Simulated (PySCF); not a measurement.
## NMR shielding calculation, with input and output: C3H13AlBN

The run: NMR shielding calculation of C3H13AlBN. Method and program: GIAO PBE0/pcSseg-1 NMR shielding, non-relativistic, gas phase (PySCF 2.14.0).

The geometry comes from this level: GFN2-xTB, NEB image 6 of 0 to 8. It belongs to a series of runs on one base structure; here: NEB image 6 of 0 to 8. Figures and captions count atoms from 1; the log counts them from 0 in places.

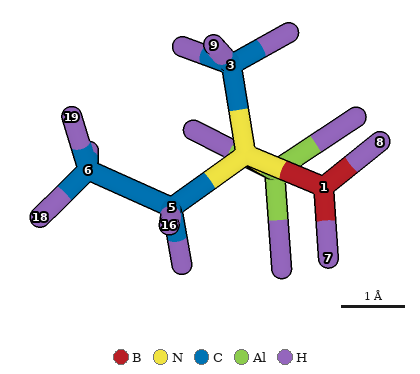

**Figure 1.** The structure as given in the input (stick view, seen at a tilt; atoms are numbered from 1 in the order of the input). Sticks mark near contacts.

**Input**
```
{"job": {"kind": "nmr", "xc": "PBE0", "basis": "pcSseg-1", "pop": false}, "charge": 0, "multiplicity": 1}
B     -0.320200     0.779600     1.772300
N     -0.014500     0.038100     0.605300
C     -0.201900    -1.405400     0.605900
Al    -1.826800     0.680900    -0.475500
C      1.095300     0.538600    -0.224900
C      1.468200    -0.311500    -1.430200
H      0.102200     1.864700     1.871100
H     -0.941000     0.280000     2.625400
H      0.641300    -1.911900     1.083100
H     -0.320100    -1.781000    -0.411100
H     -1.113700    -1.638500     1.155400
H     -2.912200     0.177500     0.534000
H     -1.526300     2.216500    -0.573200
H     -1.625600    -0.188000    -1.763000
H      0.790300     1.530600    -0.580400
H      1.982600     0.661500     0.407500
H      0.607400    -0.462600    -2.076300
H      2.230600     0.215700    -1.998900
H      1.874600    -1.275600    -1.134100
```

The first line tells a small driver script what to run in PySCF; the rest is the geometry in Å.

Command:
```bash
OMP_NUM_THREADS=1 python <driver script> task.json out
```

**Log**
```
coarse grid: 15096 points
cycle   1  E = -443.6970392989  dE =  2.567e-01  |g| = 3.003e-01  |ddm| = 3.536e+00
cycle   2  E = -443.7088027774  dE = -1.176e-02  |g| = 2.479e-01  |ddm| = 5.070e-01
cycle   3  E = -443.7231398545  dE = -1.434e-02  |g| = 5.311e-02  |ddm| = 1.970e-01
cycle   4  E = -443.7236828385  dE = -5.430e-04  |g| = 2.010e-02  |ddm| = 4.953e-02
cycle   5  E = -443.7237608977  dE = -7.806e-05  |g| = 6.506e-03  |ddm| = 1.950e-02
cycle   6  E = -443.7237703804  dE = -9.483e-06  |g| = 1.289e-03  |ddm| = 5.771e-03
final grid: 137552 points
cycle   7  E = -443.7574218417  dE = -7.057e-05  |g| = 8.766e-03  |ddm| = 4.089e-02
cycle   8  E = -443.7574130947  dE =  8.747e-06  |g| = 1.066e-02  |ddm| = 1.535e-02
cycle   9  E = -443.7574409019  dE = -2.781e-05  |g| = 1.468e-03  |ddm| = 8.904e-03
cycle  10  E = -443.7574413422  dE = -4.403e-07  |g| = 3.289e-04  |ddm| = 1.105e-03
cycle  11  E = -443.7574413634  dE = -2.116e-08  |g| = 8.111e-05  |ddm| = 2.933e-04
cycle  12  E = -443.7574413650  dE = -1.548e-09  |g| = 1.776e-05  |ddm| = 9.795e-05
cycle  13  E = -443.7574413650  dE = -9.652e-11  |g| = 2.975e-06  |ddm| = 2.624e-05
```

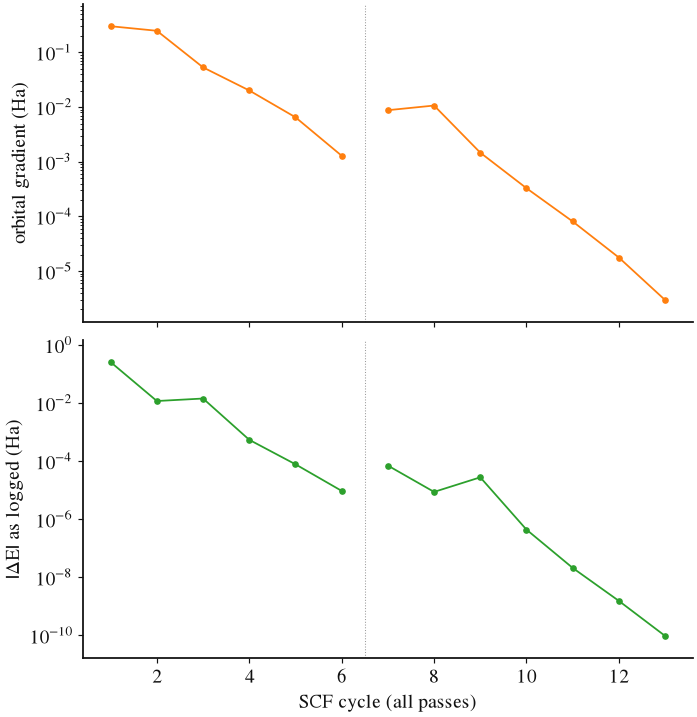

**Figure 2.** Convergence of the self-consistent field: orbital gradient and size of the energy change against the SCF cycle. The dotted line marks the change from a coarse to the final integration grid. The first 6 cycles use a coarse grid, the final grid takes over at cycle 7, and the field converges after 13 cycles in all.

```
converged SCF energy = -443.7574413650

GIAO shielding tensors (ppm)
atom      isotropic    diamagn.    paramagn.     s11        s22        s33       span
  0 B       45.316     198.333    -153.017      8.245     17.871    109.832    101.587
  1 N      158.484     325.187    -166.703     53.513    186.271    235.668    182.154
  2 C      147.052     248.231    -101.179    125.480    136.603    179.072     53.592
  3 Al     415.562     796.565    -381.003    367.153    424.342    455.192     88.040
  4 C      137.859     247.366    -109.507    105.701    136.977    170.900     65.198
  5 C      173.089     248.948     -75.859    164.368    172.770    182.129     17.761
  6 H       26.085      31.679      -5.594     22.388     26.848     29.019      6.632
  7 H       25.982      31.645      -5.663     22.480     26.861     28.605      6.125
  8 H       28.895      30.473      -1.578     25.152     25.576     35.957     10.805
  9 H       28.506      31.712      -3.206     24.931     28.112     32.475      7.543
 10 H       28.205      30.790      -2.585     24.332     26.850     33.432      9.101
 11 H       27.666      30.570      -2.904     24.082     26.759     32.159      8.077
 12 H       27.652      30.706      -3.053     24.044     26.565     32.348      8.304
 13 H       27.481      31.079      -3.599     24.300     27.996     30.147      5.847
 14 H       27.481      32.191      -4.710     23.105     27.374     31.962      8.857
 15 H       28.232      31.338      -3.106     22.283     28.089     34.325     12.042
 16 H       29.523      31.018      -1.495     24.542     29.143     34.884     10.342
 17 H       30.567      28.467       2.100     26.179     27.598     37.923     11.744
 18 H       30.457      30.487      -0.030     26.180     29.131     36.059      9.879
```

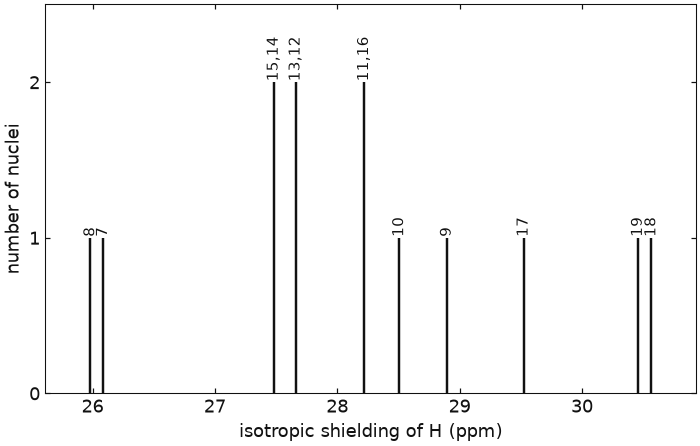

**Figure 3.** Isotropic shieldings of the hydrogen nuclei in this fixed geometry, labelled by atom number; shielding grows to the right, so chemical shift grows to the left. The least shielded is H8 (26.0 ppm), the most shielded H18 (30.6 ppm).

**Summary**

| quantity | value |
| --- | --- |
| outcome | converged |
| total energy | −443.757441 hartree |
| HOMO | −7.72 eV |
| LUMO | −1.31 eV |
| dipole moment | 4.16 D |
| isotropic shielding, B | 45.3 ppm |
| isotropic shielding, N | 158.5 ppm |
| isotropic shielding, C | 137.9 to 173.1 ppm |
| isotropic shielding, Al | 415.6 ppm |
| isotropic shielding, H | 26.0 to 30.6 ppm |
| hardware | 1 CPU thread, shared host |
| wall time | 56 s |
| peak memory | 0.84 GiB |

Hardware: one thread of Intel Xeon at 2.5 GHz. The machine was shared with other jobs.
